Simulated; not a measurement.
# AuCClO: one candidate structure, part 2 of 3

Aim: relax AuCClO from this start, LaNiPO type (P4/nmm, No. 129), and see where it ends.

DFT PBEsol, scalar-relativistic, plane waves, PAW. The steps go on from the part before.

### 3 Coarse relaxation (candidate A)

Edit input.yaml of step 2 so:

```diff
@@ -27 +27,6 @@
   eigenvalues: true
+relax:
+  adjacent_minimum: "off"
+  f_tol: 0.04
+  max_steps: 70
+  cell: { stress_tol: 0.4 }
```

Launch:

```
$ dft run input.yaml --threads 1 --pin off --max-ram 2560MiB --backend cpu --events-out ev --progress --plain --runs-dir out
```

The log of the run:

```text
Warning: RAYON_NUM_THREADS=1 ignored (pool sized by the plan → 1); use --threads N
Engine: dft, aarch64-unknown-linux-gnu
Pseudopotentials: kind: paw
Pseudopotential: C, paw, valence charge 4, recommended cutoff 420 eV (normal), C.paw
Pseudopotential: Au, paw, valence charge 19, recommended cutoff 420 eV (normal), Au.paw
Pseudopotential: Cl, paw, valence charge 7, recommended cutoff 420 eV (normal), Cl.paw
Pseudopotential: O, paw, valence charge 6, recommended cutoff 420 eV (normal), O.paw
Functional definition: PBEsol
  exchange = pbesol_x
  correlation = pbesol_c
Crystal: 8 atoms, lattice volume = 190.069 Å³
Basis set: ecut = 420 eV, 3703 PW (Γ), exchange–correlation on 64×64×128 points (8 copies of the dense FFT grid, shifted against one another)
Bands: 44, of which v1, the nominal top of the filled ones, is band 36 counted from 1 (35 counted from 0)
Symmetry: 16 space group operations
Space group: P4/nmm (ITA 129), of the structure as read, at distance tolerance 5.7e-5 Å
k-points: 12 of 32
Non-local potential: C, projectors of the file, l = 0: 2, l = 1: 2, l = 2: 1
Non-local potential: Au, projectors of the file, l = 0: 3, l = 1: 2, l = 2: 2, l = 3: 1
Non-local potential: Cl, projectors of the file, l = 0: 2, l = 1: 2, l = 2: 2
Non-local potential: O, projectors of the file, l = 0: 2, l = 1: 2, l = 2: 1
PAW form: soft (Blöchl's): semilocal exchange-correlation on the pseudo side does not see the compensation charge
PAW frozen core: C, regenerated for the run's functional, and the local potential with it (the file was generated under x = pbe(κ = 0.804, μ = 0.2195149727645171), c = pbe(β = 0.06672455060314922))
PAW frozen core: Au, regenerated for the run's functional, and the local potential with it (the file was generated under x = pbe(κ = 0.804, μ = 0.2195149727645171), c = pbe(β = 0.06672455060314922))
PAW frozen core: Cl, regenerated for the run's functional, and the local potential with it (the file was generated under x = pbe(κ = 0.804, μ = 0.2195149727645171), c = pbe(β = 0.06672455060314922))
PAW frozen core: O, regenerated for the run's functional, and the local potential with it (the file was generated under x = pbe(κ = 0.804, μ = 0.2195149727645171), c = pbe(β = 0.06672455060314922))
PAW one-centre angular grid: C, 110 points (default); XC on 64 Gauss nodes
PAW one-centre angular grid: Au, 590 points (default); XC on 64 Gauss nodes
PAW one-centre angular grid: Cl, 110 points (default); XC on 64 Gauss nodes
PAW one-centre angular grid: O, 110 points (default); XC on 64 Gauss nodes
Initial density: superposition of atomic densities (neutral atoms: chi_scale 0, normalization atom), corrected by the library's trained network
Initial wavefunctions: pseudopotential atomic-orbital guess
Functional: x = pbesol(κ = 0.804, μ = 0.12345679012345678), c = pbesol(β = 0.046)
SCF iter   1: F=—  HF=-29725.807232 eV  |F-HF|=—  |Δ(HF+E_count)|=         —  Δρ=1.64e-2  dr2=2.47e0  ethr=1.77e-3  ⟨swp⟩=5.6  Hψ=1701  notcnv=0
preconditioner: auto → LDOS  [metal: Δε(μ)=0.036 eV  Ē_g=5.680 eV  σ=0.100 eV  W_gap=0.20  n_scr=38 (ndim 8)  ℏωp=20.2 eV  f_vac=0.076  D(μ)=12.72/eV (n_scr^D=150)  β→1.0]
SCF iter   2: F=—  HF=-29725.678268 eV  |F-HF|=—  |Δ(HF+E_count)|=   1.29e-1  Δρ=1.03e-2  dr2=1.86e-1  ethr=1.77e-3  ⟨swp⟩=2.0  Hψ=689  notcnv=0  defer=18
SCF iter   3: F=—  HF=-29725.672440 eV  |F-HF|=—  |Δ(HF+E_count)|=   5.83e-3  Δρ=5.10e-3  dr2=7.79e-2  ethr=2.58e-4  ⟨swp⟩=2.0  Hψ=722  notcnv=0  defer=18
SCF iter   4: F=—  HF=-29725.667229 eV  |F-HF|=—  |Δ(HF+E_count)|=   5.21e-3  Δρ=2.78e-3  dr2=2.23e-2  ethr=1.08e-4  ⟨swp⟩=1.4  Hψ=519  notcnv=0  defer=18
SCF iter   5: F=—  HF=-29725.666341 eV  |F-HF|=—  |Δ(HF+E_count)|=   8.89e-4  Δρ=1.27e-3  dr2=2.67e-3  ethr=3.10e-5  ⟨swp⟩=1.5  Hψ=614  notcnv=0  defer=18
SCF iter   6: F=—  HF=-29725.665955 eV  |F-HF|=—  |Δ(HF+E_count)|=   3.86e-4  Δρ=4.52e-4  dr2=6.90e-4  ethr=3.71e-6  ⟨swp⟩=2.0  Hψ=591  notcnv=0  defer=18
SCF iter   7: F=—  HF=-29725.665938 eV  |F-HF|=—  |Δ(HF+E_count)|=   1.63e-5  Δρ=9.04e-5  dr2=2.45e-5  ethr=9.59e-7  ⟨swp⟩=1.9  Hψ=570  notcnv=0  defer=18
SCF iter   8: F=—  HF=-29725.666093 eV  |F-HF|=—  |Δ(HF+E_count)|=   1.55e-4  Δρ=2.93e-5  dr2=2.70e-6  ethr=3.40e-8  ⟨swp⟩=2.0  Hψ=715  notcnv=0  defer=18
SCF iter   9: F=—  HF=-29725.666094 eV  |F-HF|=—  |Δ(HF+E_count)|=   6.20e-7  Δρ=9.54e-6  dr2=3.98e-7  ethr=3.75e-9  ⟨swp⟩=2.0  Hψ=698  notcnv=0  defer=16
SCF iter  10: F=-29725.666094 eV  HF=-29725.666094 eV  |F-HF|=4.73e-9  |Δ(HF+E_count)|=   4.58e-9  Δρ=2.41e-6  dr2=1.14e-8  ethr=1.39e-10  ⟨swp⟩=8.6  Hψ=1886  notcnv=0
SCF 1 converged in 10 iterations: F = -29725.666094 eV  dr2 = 1.14e-8
relax step   1: F+E_penalty+E_count = -29725.66609351 eV  Δ(F+E_penalty+E_count) = +0.000e0 eV  max|allowed force component| = 2.907e0 eV/Å  Δτ_max = 0.0000 Å  P = -13.946 GPa  Ω = 190.069 Å³  (10 SCF iters, dr2 threshold 1.00e-7 eV, accepted)
Crystal: 8 atoms, lattice volume = 173.154 Å³
Basis set: ecut = 420 eV, 3429 PW (Γ), exchange–correlation on 64×64×128 points (8 copies of the dense FFT grid, shifted against one another)
Initial density: handed on by an earlier stage of this run
Initial wavefunctions: those handed on with the density
iter 1 solved again at ethr=7.91e-4 eV; its pass at ethr=3.10e-3 eV (dr2=5.69e-1 eV) is discarded
SCF iter   1: F=—  HF=-29728.815403 eV  |F-HF|=—  |Δ(HF+E_count)|=         —  Δρ=1.84e-2  dr2=5.74e-1  ethr=7.91e-4  ⟨swp⟩=1.0  Hψ=2288  notcnv=0
preconditioner: auto → LDOS  [metal: Δε(μ)=0.049 eV  Ē_g=6.276 eV  σ=0.100 eV  W_gap=0.27  n_scr=38 (ndim 8)  ℏωp=21.1 eV  f_vac=0.063  D(μ)=7.96/eV (n_scr^D=60)  β→1.0]
SCF iter   2: F=—  HF=-29728.743993 eV  |F-HF|=—  |Δ(HF+E_count)|=   7.14e-2  Δρ=9.17e-3  dr2=2.06e-1  ethr=7.91e-4  ⟨swp⟩=2.0  Hψ=888  notcnv=0
SCF iter   3: F=—  HF=-29728.718692 eV  |F-HF|=—  |Δ(HF+E_count)|=   2.53e-2  Δρ=5.48e-3  dr2=7.86e-2  ethr=2.87e-4  ⟨swp⟩=2.2  Hψ=923  notcnv=0
SCF iter   4: F=—  HF=-29728.713323 eV  |F-HF|=—  |Δ(HF+E_count)|=   5.37e-3  Δρ=3.66e-3  dr2=2.69e-2  ethr=1.09e-4  ⟨swp⟩=2.0  Hψ=646  notcnv=0
SCF iter   5: F=—  HF=-29728.709782 eV  |F-HF|=—  |Δ(HF+E_count)|=   3.54e-3  Δρ=1.84e-3  dr2=8.19e-3  ethr=3.74e-5  ⟨swp⟩=2.0  Hψ=577  notcnv=0
SCF iter   6: F=—  HF=-29728.709173 eV  |F-HF|=—  |Δ(HF+E_count)|=   6.08e-4  Δρ=5.88e-4  dr2=1.14e-3  ethr=1.14e-5  ⟨swp⟩=1.9  Hψ=544  notcnv=0
SCF iter   7: F=—  HF=-29728.709054 eV  |F-HF|=—  |Δ(HF+E_count)|=   1.19e-4  Δρ=1.02e-4  dr2=1.79e-5  ethr=1.58e-6  ⟨swp⟩=2.1  Hψ=709  notcnv=0
SCF iter   8: F=—  HF=-29728.709256 eV  |F-HF|=—  |Δ(HF+E_count)|=   2.02e-4  Δρ=3.81e-5  dr2=1.98e-6  ethr=2.48e-8  ⟨swp⟩=2.1  Hψ=861  notcnv=0
SCF iter   9: F=-29728.709257 eV  HF=-29728.709257 eV  |F-HF|=2.78e-8  |Δ(HF+E_count)|=   1.37e-6  Δρ=9.12e-6  dr2=1.48e-7  ethr=1.11e-9  ⟨swp⟩=7.8  Hψ=2016  notcnv=0
SCF 2 converged in 9 iterations: F = -29728.709257 eV  dr2 = 1.48e-7
relax step   2: F+E_penalty+E_count = -29728.70925726 eV  Δ(F+E_penalty+E_count) = -3.043e0 eV  max|allowed force component| = 3.175e0 eV/Å  Δτ_max = 0.1950 Å  P = -13.765 GPa  Ω = 173.154 Å³  energy of the carried Pulay correction = +2.055e-2 eV  (9 SCF iters, dr2 threshold 8.00e-7 eV, accepted)
Crystal: 8 atoms, lattice volume = 159.252 Å³
Basis set: ecut = 420 eV, 3093 PW (Γ), exchange–correlation on 64×64×128 points (8 copies of the dense FFT grid, shifted against one another)
iter 1 solved again at ethr=1.10e-3 eV; its pass at ethr=3.10e-3 eV (dr2=7.92e-1 eV) is discarded
SCF iter   1: F=—  HF=-29731.342006 eV  |F-HF|=—  |Δ(HF+E_count)|=         —  Δρ=2.00e-2  dr2=7.92e-1  ethr=1.10e-3  ⟨swp⟩=1.0  Hψ=2271  notcnv=0
preconditioner: auto → LDOS  [insulator: Δε(μ)=0.255 eV  Ē_g=7.039 eV  σ=0.100 eV  W_gap=0.80  n_scr=38 (ndim 8)  ℏωp=22.0 eV  f_vac=0.072  D(μ)=3.05/eV (n_scr^D=16)  ε∞_Penn≈10.8  β→1.0]
SCF iter   2: F=—  HF=-29731.779297 eV  |F-HF|=—  |Δ(HF+E_count)|=   4.37e-1  Δρ=4.74e-2  dr2=1.21e1  ethr=1.10e-3  ⟨swp⟩=2.8  Hψ=993  notcnv=0  recentre
SCF iter   3: F=—  HF=-29731.267523 eV  |F-HF|=—  |Δ(HF+E_count)|=   5.12e-1  Δρ=1.28e-2  dr2=4.00e-1  ethr=1.10e-3  ⟨swp⟩=2.5  Hψ=998  notcnv=0  defer=17
SCF iter   4: F=—  HF=-29731.224977 eV  |F-HF|=—  |Δ(HF+E_count)|=   4.25e-2  Δρ=4.65e-3  dr2=3.99e-2  ethr=5.55e-4  ⟨swp⟩=1.3  Hψ=534  notcnv=0  defer=17
SCF iter   5: F=—  HF=-29731.220446 eV  |F-HF|=—  |Δ(HF+E_count)|=   4.53e-3  Δρ=3.08e-3  dr2=3.68e-2  ethr=5.53e-5  ⟨swp⟩=2.0  Hψ=665  notcnv=0  defer=17
SCF iter   6: F=—  HF=-29731.218583 eV  |F-HF|=—  |Δ(HF+E_count)|=   1.86e-3  Δρ=9.72e-4  dr2=3.41e-3  ethr=5.12e-5  ⟨swp⟩=1.0  Hψ=519  notcnv=0  defer=17
SCF iter   7: F=—  HF=-29731.218433 eV  |F-HF|=—  |Δ(HF+E_count)|=   1.49e-4  Δρ=2.34e-4  dr2=9.25e-5  ethr=4.74e-6  ⟨swp⟩=1.1  Hψ=550  notcnv=0  defer=17
SCF iter   8: F=—  HF=-29731.218657 eV  |F-HF|=—  |Δ(HF+E_count)|=   2.23e-4  Δρ=6.73e-5  dr2=6.54e-6  ethr=1.29e-7  ⟨swp⟩=2.1  Hψ=772  notcnv=0  defer=17
SCF iter   9: F=—  HF=-29731.218657 eV  |F-HF|=—  |Δ(HF+E_count)|=   4.68e-8  Δρ=2.48e-5  dr2=1.92e-6  ethr=9.09e-9  ⟨swp⟩=2.3  Hψ=709  notcnv=0  defer=17
SCF iter  10: F=-29731.218657 eV  HF=-29731.218657 eV  |F-HF|=1.26e-7  |Δ(HF+E_count)|=   9.07e-8  Δρ=6.89e-6  dr2=1.56e-7  ethr=1.11e-9  ⟨swp⟩=8.4  Hψ=1735  notcnv=0
SCF 3 converged in 10 iterations: F = -29731.218657 eV  dr2 = 1.56e-7
relax step   3: F+E_penalty+E_count = -29731.21865669 eV  Δ(F+E_penalty+E_count) = -2.509e0 eV  max|allowed force component| = 2.884e0 eV/Å  Δτ_max = 0.1952 Å  P = -11.406 GPa  Ω = 159.252 Å³  energy of the carried Pulay correction = +3.894e-2 eV  (10 SCF iters, dr2 threshold 8.00e-7 eV, accepted)
[... from here on, the SCF cycles and remarks between the steps are left out ...]
relax step   4: F+E_penalty+E_count = -29732.91771221 eV  Δ(F+E_penalty+E_count) = -1.699e0 eV  max|allowed force component| = 1.954e0 eV/Å  Δτ_max = 0.1935 Å  P = -6.181 GPa  Ω = 148.075 Å³  energy of the carried Pulay correction = +5.483e-2 eV  (7 SCF iters, dr2 threshold 8.00e-7 eV, accepted)
relax step   5: F+E_penalty+E_count = -29733.58257629 eV  Δ(F+E_penalty+E_count) = -6.649e-1 eV  max|allowed force component| = 1.202e0 eV/Å  Δτ_max = 0.1972 Å  P = -4.539 GPa  Ω = 145.061 Å³  energy of the carried Pulay correction = +5.929e-2 eV  (7 SCF iters, dr2 threshold 8.00e-7 eV, accepted)
relax step   6: F+E_penalty+E_count = -29733.83465507 eV  Δ(F+E_penalty+E_count) = -2.521e-1 eV  max|allowed force component| = 2.190e-1 eV/Å  Δτ_max = 0.1953 Å  P = +2.300 GPa  Ω = 136.696 Å³  energy of the carried Pulay correction = +7.212e-2 eV  (11 SCF iters, dr2 threshold 8.00e-7 eV, accepted)
relax step   7: F+E_penalty+E_count = -29733.85990152 eV  Δ(F+E_penalty+E_count) = -2.525e-2 eV  max|allowed force component| = 5.208e-2 eV/Å  Δτ_max = 0.0167 Å  P = -0.854 GPa  Ω = 138.013 Å³  energy of the carried Pulay correction = +7.006e-2 eV  (7 SCF iters, dr2 threshold 8.00e-7 eV, accepted)
relax step   8: F+E_penalty+E_count = -29733.86804270 eV  Δ(F+E_penalty+E_count) = -8.141e-3 eV  max|allowed force component| = 1.128e-2 eV/Å  Δτ_max = 0.0223 Å  P = -0.202 GPa  Ω = 136.708 Å³  energy of the carried Pulay correction = +7.210e-2 eV  (6 SCF iters, dr2 threshold 8.00e-7 eV, accepted)
relax step   9: F+E_penalty+E_count = -29733.84806136 eV  Δ(F+E_penalty+E_count) = +1.998e-2 eV  max|allowed force component| = 1.200e-2 eV/Å  Δτ_max = 0.0000 Å  P = -0.447 GPa  Ω = 136.708 Å³  stress off target by 4.79e-1 GPa  SCF on the basis re-selected at this cell (its energy is not comparable with the rows above)  (7 SCF iters)
relax step  10: F+E_penalty+E_count = -29733.86131110 eV  Δ(F+E_penalty+E_count) = -1.325e-2 eV  max|allowed force component| = 1.659e-2 eV/Å  Δτ_max = 0.0219 Å  P = +0.045 GPa  Ω = 133.371 Å³  energy of the carried Pulay correction = +6.179e-3 eV  (6 SCF iters, dr2 threshold 5.75e-7 eV, accepted)
relax step  11: F+E_penalty+E_count = -29733.86890039 eV  Δ(F+E_penalty+E_count) = -7.589e-3 eV  max|allowed force component| = 1.381e-2 eV/Å  Δτ_max = 0.0186 Å  P = +0.123 GPa  Ω = 130.593 Å³  energy of the carried Pulay correction = +1.142e-2 eV  (8 SCF iters, accepted)
iter 1 solved again at ethr=2.32e-7 eV; its pass at ethr=3.10e-3 eV (dr2=1.67e-4 eV) is discarded
SCF iter   1: F=—  HF=-29733.860441 eV  |F-HF|=—  |Δ(HF+E_count)|=         —  Δρ=2.51e-4  dr2=1.45e-5  ethr=2.32e-7  ⟨swp⟩=3.0  Hψ=3189  notcnv=0
preconditioner: auto → LDOS  [metal: Δε(μ)=0.046 eV  Ē_g=8.884 eV  σ=0.100 eV  W_gap=0.24  n_scr=36 (ndim 8)  ℏωp=24.3 eV  f_vac=0.044  D(μ)=5.11/eV (n_scr^D=38)  β→1.0]
SCF iter   2: F=—  HF=-29733.860380 eV  |F-HF|=—  |Δ(HF+E_count)|=   6.05e-5  Δρ=5.20e-5  dr2=2.41e-6  ethr=2.01e-8  ⟨swp⟩=2.0  Hψ=862  notcnv=0
SCF iter   3: F=—  HF=-29733.860373 eV  |F-HF|=—  |Δ(HF+E_count)|=   7.64e-6  Δρ=1.02e-5  dr2=3.07e-7  ethr=3.35e-9  ⟨swp⟩=2.0  Hψ=850  notcnv=0
SCF iter   4: F=—  HF=-29733.860372 eV  |F-HF|=—  |Δ(HF+E_count)|=   3.55e-8  Δρ=6.25e-6  dr2=4.76e-8  ethr=4.27e-10  ⟨swp⟩=2.0  Hψ=789  notcnv=0
SCF iter   5: F=—  HF=-29733.860372 eV  |F-HF|=—  |Δ(HF+E_count)|=   1.14e-8  Δρ=2.78e-6  dr2=7.37e-9  ethr=6.61e-11  ⟨swp⟩=2.2  Hψ=821  notcnv=0
SCF iter   6: F=-29733.860372 eV  HF=-29733.860372 eV  |F-HF|=7.13e-10  |Δ(HF+E_count)|=   1.12e-9  Δρ=9.28e-7  dr2=8.67e-10  ethr=7.11e-12  ⟨swp⟩=4.0  Hψ=1680  notcnv=0
SCF 12 converged in 6 iterations: F = -29733.860372 eV  dr2 = 8.67e-10
relax step  12: F+E_penalty+E_count = -29733.86037247 eV  Δ(F+E_penalty+E_count) = +8.528e-3 eV  max|allowed force component| = 1.449e-2 eV/Å  Δτ_max = 0.0000 Å  P = +0.041 GPa  Ω = 130.593 Å³  stress off target by 1.50e-1 GPa  SCF on the basis re-selected at this cell (its energy is not comparable with the rows above)  (6 SCF iters)
basis re-selected at this cell: Δ(F+E_penalty+E_count) = +8.528e-3 eV, ΔP = -0.082 GPa vs the last step (what re-selecting the basis moved, of the pressure what is left beyond the Pulay correction that the steps carried, after the strain that the cell walked since its last selection, with what the two solves' SCF thresholds leave and, on support functions, any second-order correction that the steps lacked; it is no measure of the basis error at this ecutwfc). This SCF's stress stands 1.50e-1 GPa from its target on what of the cell is left free (relax.cell.stress_tol is 4.00e-1 GPa) and its largest allowed force component is 1.45e-2 eV/Å (relax.f_tol is 4.00e-2 eV/Å): within both
SCF converged after 6 iterations
Free energy (F): -29733.860372 eV
Harris-Foulkes:  -29733.860372 eV  (|F-HF|=7.13e-10)
Internal energy: -29733.834862 eV  (E = F + TS)
E sigma→0 (E₀):  -29733.847617 eV
Entropy (-TS):   -0.025510 eV (-3.189 meV/atom)
Fermi energy:    8.223654 eV
--- Per-component energies (eV) ---
  E_band       = -882.877475
  E_kinetic    = 2021.455512
  E_local      = -9065.936741  (includes V_loc(G=0)·N_el)
  E_nonlocal   = 371.388186
  E_hartree    = 3835.004443
  E_xc         = -893.710060
  E_vxc        = -1080.927421  (∫ρ·V_xc dr)
  E_paw        = -20903.965030  (= ΣΔE_a)
  E_vpaw       = -798.873267  (= ΣTr[D̂ρ^β])
  E_aug_tail   = 0.007210  (compensation charges beyond the density's cutoff)
  E_ewald      = -5098.966981
  E_core_change = 0.888599  (= ΣΔE_core)
  E_smearing   = -0.025510  (= −TS)
  E_closure    = 0.000000  (closes the sum)
  Σ components = -29733.860372   (vs F -29733.860372, Δ=0.00e0)
--- Forces (eV/Å), atoms counted from 1 ---
  atom   1  C      0.00000000     0.00000000     0.00000000
  atom   2  C     -0.00000000     0.00000000    -0.00000000
  atom   3  Au     0.00000000     0.00000000     0.01449132
  atom   4  Au    -0.00000000     0.00000000    -0.01449132
  atom   5  Cl    -0.00000000     0.00000000    -0.01362390
  atom   6  Cl     0.00000000     0.00000000     0.01362390
  atom   7  O     -0.00000000     0.00000000    -0.00000000
  atom   8  O      0.00000000     0.00000000     0.00000000
  max |Σ_I F_I| component: 6.71e-16 eV/Å
--- Stress (GPa, compression-positive) ---
        0.136500       0.000000      -0.000000
        0.000000       0.136500      -0.000000
       -0.000000      -0.000000      -0.149757
  P = ⅓ Tr σ = 0.0411 GPa (0.411 kbar)
--- Band table (eV; the first three rows and the last of 12) ---
  k-point 0: bands = ["-97.2361", "-97.2328", "-48.8245", "-48.8245", "-48.7729", "-48.7729", "-48.3726", "-48.3723", "-11.5694", "-10.9388", "-10.1494", "-8.2876", "-0.4714", "0.3040", "0.3040", "0.3749", "1.6683", "1.6683", "2.2730", "2.8335", "2.9231", "2.9231", "3.1191", "3.2593", "3.2593", "3.5046", "4.4406", "5.4541", "5.4541", "5.5652", "5.5926", "5.8133", "5.8133", "5.9193", "6.2911", "6.8123", "8.0085", "8.2650", "8.5380", "10.7005", "10.7005", "11.8950", "11.9997", "11.9997"]
  k-point 1: bands = ["-97.2361", "-97.2328", "-48.8245", "-48.8245", "-48.7729", "-48.7729", "-48.3726", "-48.3723", "-11.5673", "-10.9388", "-10.1544", "-8.2838", "-0.4742", "0.3029", "0.3029", "0.3488", "1.6603", "1.6603", "2.5919", "2.8335", "2.8437", "2.9796", "2.9796", "3.1303", "3.2152", "3.2152", "5.2434", "5.2630", "5.4613", "5.4613", "5.5925", "5.8030", "5.8030", "5.9471", "6.2878", "6.8379", "7.9544", "8.0974", "8.6977", "10.6796", "10.6796", "11.5298", "12.0079", "12.0079"]
  k-point 2: bands = ["-97.2356", "-97.2333", "-48.8179", "-48.8169", "-48.7814", "-48.7804", "-48.3724", "-48.3721", "-11.3450", "-10.8798", "-9.8700", "-8.5135", "-1.8010", "-0.7183", "0.6261", "0.7599", "1.5130", "1.5487", "1.9771", "2.0685", "2.5214", "2.9082", "3.3569", "3.6598", "4.0890", "4.2164", "4.6938", "5.0527", "5.1211", "5.4028", "5.6052", "5.6557", "6.0533", "6.0571", "6.9573", "7.4602", "8.0111", "8.1977", "9.9321", "10.6075", "10.8548", "11.6374", "11.8299", "12.3617"]
  k-point 11: bands = ["-97.2345", "-97.2345", "-48.8335", "-48.8335", "-48.7664", "-48.7664", "-48.3724", "-48.3724", "-10.6386", "-10.6386", "-8.9055", "-8.9055", "-3.3826", "-3.3826", "-0.6035", "-0.6035", "0.6775", "0.6775", "2.7136", "2.7136", "2.7205", "2.7205", "3.0048", "3.0048", "4.8489", "4.8489", "4.9571", "4.9571", "6.0849", "6.0849", "6.7845", "6.7845", "7.9537", "7.9537", "8.3950", "8.3950", "9.4353", "9.4353", "9.8093", "9.8093", "9.9601", "9.9601", "12.0281", "12.0281"]
--- Relaxed structure (10 steps of the walk, 10 accepted, 2 SCFs on fresh bases) ---
  F+E_penalty+E_count = -29733.86037247 eV   max|allowed force component| = 1.449e-2 eV/Å   (the final SCF, on the basis selected at the relaxed cell)
  cell:  # Å, volume = 130.5928 Å³
    - [4.175061832341537, -1.0314815311072353e-33, 0.0]
    - [-1.0314815311072353e-33, 4.175061832341537, 0.0]
    - [0.0, 0.0, 7.491926840151075]
  atoms:
    - { symbol: C, position: [-2.997218245048941e-34, 1.8619339244836593e-35, 0.5000000000000001] }
    - { symbol: C, position: [0.5, 0.5, 0.5000000000000001] }
    - { symbol: Au, position: [0.5, -1.717637910407978e-35, 0.05338631544114419] }
    - { symbol: Au, position: [2.6689770219584868e-34, 0.5, 0.9466136845588561] }
    - { symbol: Cl, position: [0.5, 1.6547660757035826e-35, 0.5943605494055662] }
    - { symbol: Cl, position: [-3.1383191330986573e-34, 0.5, 0.40563945059443407] }
    - { symbol: O, position: [3.993614431173211e-34, 2.471069241045986e-35, -1.3236784400971625e-18] }
    - { symbol: O, position: [0.5, 0.5, -1.3236784400971621e-18] }
```

Run time: 81 s. Hardware: 1 thread of Arm Neoverse V1, shared host; peak memory 0.46 GiB.

The steps of the relaxation:

| step | E - E(step 1) (eV/cell) | largest force component (eV/Å) | pressure (GPa) | volume (Å³) |
| --- | --- | --- | --- | --- |
| 1 | 0.0000 | 2.9066 | -13.95 | 190.07 |
| 2 | -3.0432 | 3.1746 | -13.77 | 173.15 |
| 3 | -5.5526 | 2.8836 | -11.41 | 159.25 |
| 4 | -7.2516 | 1.9539 | -6.18 | 148.07 |
| 5 | -7.9165 | 1.2015 | -4.54 | 145.06 |
| 6 | -8.1686 | 0.2190 | 2.30 | 136.70 |
| 7 | -8.1938 | 0.0521 | -0.85 | 138.01 |
| 8 | -8.2019 | 0.0113 | -0.20 | 136.71 |
| 9 | -8.1820 | 0.0120 | -0.45 | 136.71 |
| 10 | -8.1952 | 0.0166 | 0.04 | 133.37 |
| 11 | -8.2028 | 0.0138 | 0.12 | 130.59 |
| 12 | -8.1943 | 0.0145 | 0.04 | 130.59 |

Step 1 is the start. Steps 9, 12 each repeat the geometry before them on a plane-wave basis chosen anew, so the energy can jump there without any move.

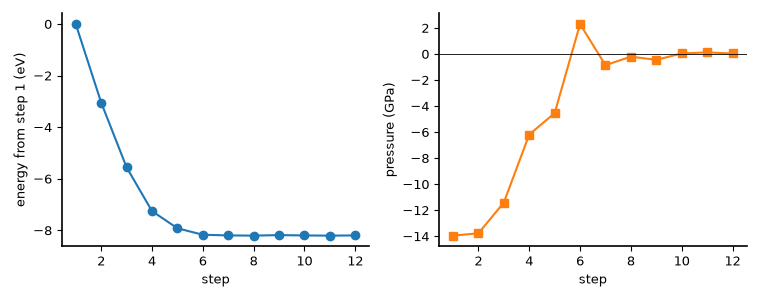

Energy and pressure along the relaxation.

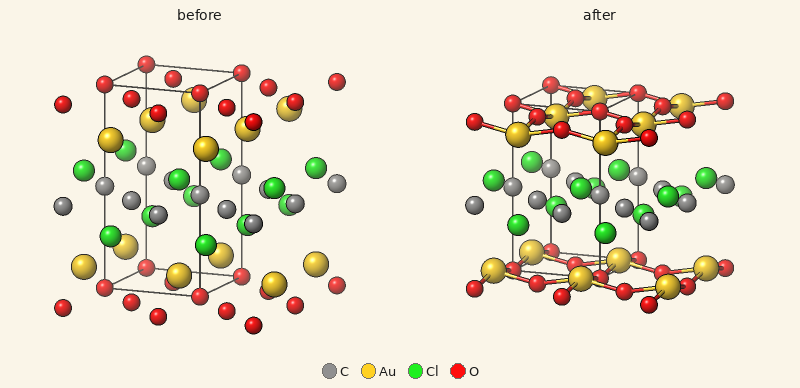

The structure before (left) and after (right) the relaxation, drawn at the same scale.

|  | before | after | change |
| --- | --- | --- | --- |
| a (Å) | 4.562 | 4.175 | -8.5 % |
| b (Å) | 4.562 | 4.175 | -8.5 % |
| c (Å) | 9.133 | 7.492 | -18.0 % |
| volume (Å³/atom) | 23.76 | 16.32 | -31.3 % |
| shortest distance (Å) | 2.555 | 2.126 | -16.8 % |
| space group (0.01 Å) | P4/nmm | P4/nmm | same |

The run keeps the 16 symmetry operations of the start, so it could not have lowered the symmetry.

[end of part 2 of 3]
